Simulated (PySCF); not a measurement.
# One shape, several levels: doublet C2H4Si+

Aim: a comparison of 6 runs (UHF/STO-3G, UB3LYP/6-31G*, U-r2SCAN/6-311+G**, U-wB97M-V/6-311+G**, UB3LYP/6-311+G**, UBHLYP/6-311+G**) of doublet C2H4Si+. 

The results are computed with PySCF 2.14.0.

4 further runs of the same task are left out: 1 that didn't finish, 3 set aside as unsound or not needed. Runs told in other sessions of the task aren't counted.

## 1. Starting point

C2H4Si+: 7 atoms, total charge +1, spin state doublet. SMILES of the parent species: `C#C[SiH3]`. Geometry: relaxed at PBE0-D4/def2-TZVP. That shape belongs to the parent species and isn't relaxed for this state.

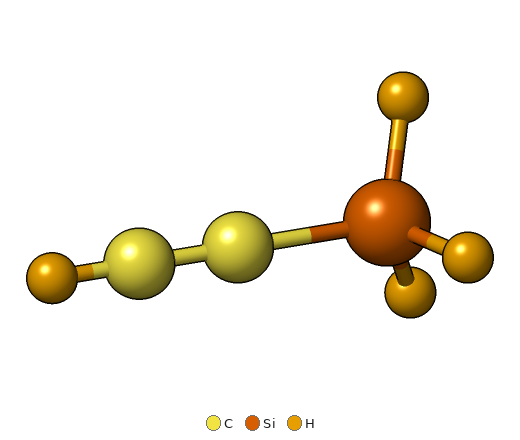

The structure, seen from a chosen angle (carbon yellow, silicon orange, hydrogen amber).

## 2. A single-point energy at UHF/STO-3G (run 1)

The input, run.py:

```python
from pyscf import gto, scf

mol = gto.M(
    atom='''
C   -0.580700  -1.871400   0.172200
C   -0.218500  -0.726500   0.062400
Si   0.329800   1.004300  -0.103800
H   -0.901000  -2.883500   0.269300
H   -0.094500   1.528300  -1.425000
H   -0.281700   1.818100   0.974900
H    1.807900   1.062900   0.004400
''',
    verbose=3,
    spin=1,
    basis='sto-3g',
    charge=1,
    max_memory=1860,
)

myscf = scf.UHF(mol)
myscf.conv_tol = 1e-10
myscf.kernel()
if not myscf.converged:
    myscf = myscf.newton().run(myscf.mo_coeff, myscf.mo_occ)

e_final = myscf.e_tot
print('E(%s) = %.9f' % ('HF', e_final))
```

Started as:

```bash
$ OMP_NUM_THREADS=1 python run.py
```

The log of the run:

```text
converged SCF energy = -362.369817496458  <S^2> = 0.75821828  2S+1 = 2.0082015
E(HF) = -362.369817496
```

It took 0.6 s on 1 thread of Arm Neoverse V2, shared host; peak memory 0.1 GiB.

## 3. A single-point energy at UB3LYP/6-31G(d) (spherical functions) (run 2)

The input, job.py:

```python
from pyscf import gto, dft

mol = gto.M(
    atom='''
C   -0.580700  -1.871400   0.172200
C   -0.218500  -0.726500   0.062400
Si   0.329800   1.004300  -0.103800
H   -0.901000  -2.883500   0.269300
H   -0.094500   1.528300  -1.425000
H   -0.281700   1.818100   0.974900
H    1.807900   1.062900   0.004400
''',
    spin=1,
    verbose=3,
    charge=1,
    basis='6-31g*',
    max_memory=1860,
)

mf = dft.UKS(mol, xc='b3lyp')
mf.grids.level = 5
mf.conv_tol = 1e-10
mf.kernel()
if not mf.converged:
    mf = mf.newton().run(mf.mo_coeff, mf.mo_occ)

e_tot = mf.e_tot
print('E(%s) = %.9f' % ('B3LYP', e_tot))
```

Started as:

```bash
$ OMP_NUM_THREADS=1 python job.py
```

The log of the run:

```text
converged SCF energy = -367.65263350194  <S^2> = 0.75421415  2S+1 = 2.0042097
E(B3LYP) = -367.652633502
```

Wall time 33 s (1 thread of Arm Neoverse V2, shared host); peak memory 0.32 GiB.

Runs 3 to 5 aren't shown in full; the table further down has their settings and results.

## 4. A single-point energy at UBHLYP/6-311+G(d,p) (run 6)

job.py: that of step 3 with these lines changed.

```diff
@@ -2,3 +2,3 @@
 
-mol = gto.M(
+system = gto.M(
     atom='''
@@ -12,10 +12,10 @@
 ''',
+    max_memory=1860,
+    verbose=4,
+    basis='6-311+g**',
+    charge=1,
     spin=1,
-    verbose=3,
-    charge=1,
-    basis='6-31g*',
-    max_memory=1860,
 )
 
-mf = dft.UKS(mol, xc='b3lyp')
+mf = dft.UKS(system, xc='bhandhlyp')
 mf.grids.level = 5
@@ -26,3 +26,3 @@
 
-e_tot = mf.e_tot
-print('E(%s) = %.9f' % ('B3LYP', e_tot))
+energy = mf.e_tot
+print(f'total energy: {energy:.8f} hartree')
```

Started as:

```bash
$ OMP_NUM_THREADS=1 python job.py
```

The log of the run:

```text
PySCF version 2.14.0

[... 55 lines left out ...]
WARN: beta  nocc = 14  HOMO -0.33307133477964 >= LUMO -0.333066421264955
[... 1 line left out ...]
WARN: HOMO -0.333066421264966 >= LUMO -0.333066421264955
[... 62 lines left out ...]
converged SCF energy = -367.627323607639  <S^2> = 0.75470318  2S+1 = 2.0046977
total energy: -367.62732361 hartree
```

It took 35 s on 1 thread of Arm Neoverse V2, shared host; peak memory 0.51 GiB.

## 5. All runs side by side

| run | level | integration grid | nlc grid | energy (Eh) | HOMO energy (eV) | LUMO energy (eV) | ⟨S²⟩ | wall time |
| --- | --- | --- | --- | --- | --- | --- | --- | --- |
| 1 | UHF/STO-3G | – | – | -362.369817 | -16.92 | -6.73 | 0.758 | 0.6 s |
| 2 | UB3LYP/6-31G* (spherical functions) | 5 | – | -367.652634 | -14.76 | -13.05 | 0.754 | 33 s |
| 3 | U-r2SCAN/6-311+G** | 5 | – | -367.596804 | -14.05 | -13.50 | 0.756 | 2.2 min |
| 4 | U-wB97M-V/6-311+G** | 5 | 1 | -367.605557 | -17.14 | -10.90 | 0.755 | 7.9 min |
| 5 | UB3LYP/6-311+G** | 5 | – | -367.702356 | -14.79 | -13.12 | 0.755 | 73 s |
| 6 | UBHLYP/6-311+G** | 5 | – | -367.627324 | -16.12 | -11.78 | 0.755 | 35 s |

## 6. Summary of results

```
                                 quantity          value
                      run 6: total energy  -367.62732 Eh
run 6: HOMO energy (highest over α and β)      -16.12 eV
 run 6: LUMO energy (lowest over α and β)      -11.78 eV
                              run 6: ⟨S²⟩          0.755
```

In words: Totals of different functionals can't be ranked against each other. In run 1 the basis is minimal, so the values are rough. All runs together took 13 min, the longest 7.9 min.
